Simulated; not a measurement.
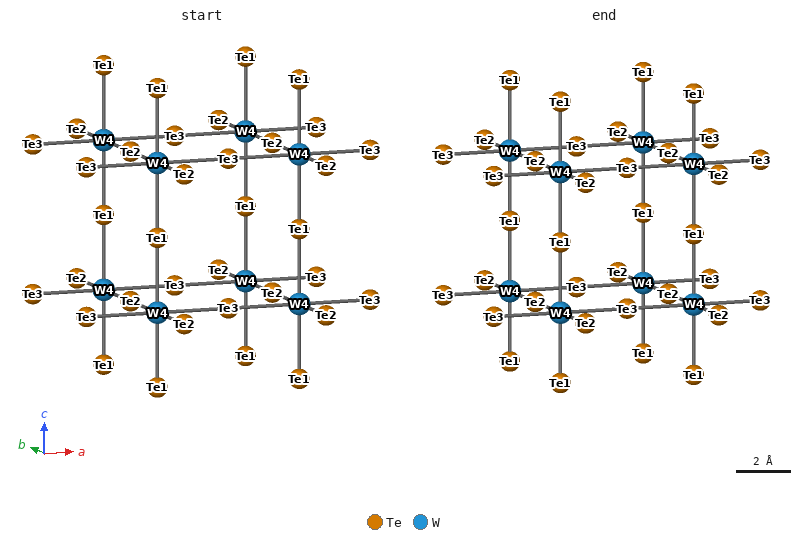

The structure of solid Te$_{3}$W (a generated structure, set up in Pm-3m) before (left) and after (right) a relaxation, at one scale.

The picture is a ball-and-stick view of the cell of the calculation, seen slightly off an axis.

Method: DFT PBEsol, scalar-relativistic, plane waves, PAW. (plane-wave cutoff 420 eV; k-point mesh 8 × 8 × 8; occupations gaussian; smearing width 0.1 eV; no spin polarisation; cell and atoms relaxed; force threshold 0.005 eV/Å; at most 80 steps)

Summarise the run.

Answer. The atoms keep their places relative to the cell (all moves are under 0.005 Å). The volume changes by −17.0 %, with a = b = c 5.633 → 5.294 Å (−6.0 %). Near-neighbour distances that change, for instance: Te1–W4 2.817 → 2.647 Å. The space group stays Pm-3m (No. 221). The energy falls by 211 meV per atom in 4 accepted moves (5 points after the start). All forces vanish by symmetry, so only the cell relaxes. Pressure: −7.40 GPa at the start and −0.01 GPa at the end. At 1 point the geometry stayed and the basis and grid were re-selected for the new cell (energy shift of 0.8 meV per atom at most each time).

Cost: a run of the PBEsol cell relaxation behind this (4 atoms in its input) took 1.7 min of wall time on 2 threads of Intel Xeon at 2.5 GHz (Skylake/Cascade Lake), with a peak memory of 0.58 GiB. The host was shared, so the time is rough. The program was a development build.
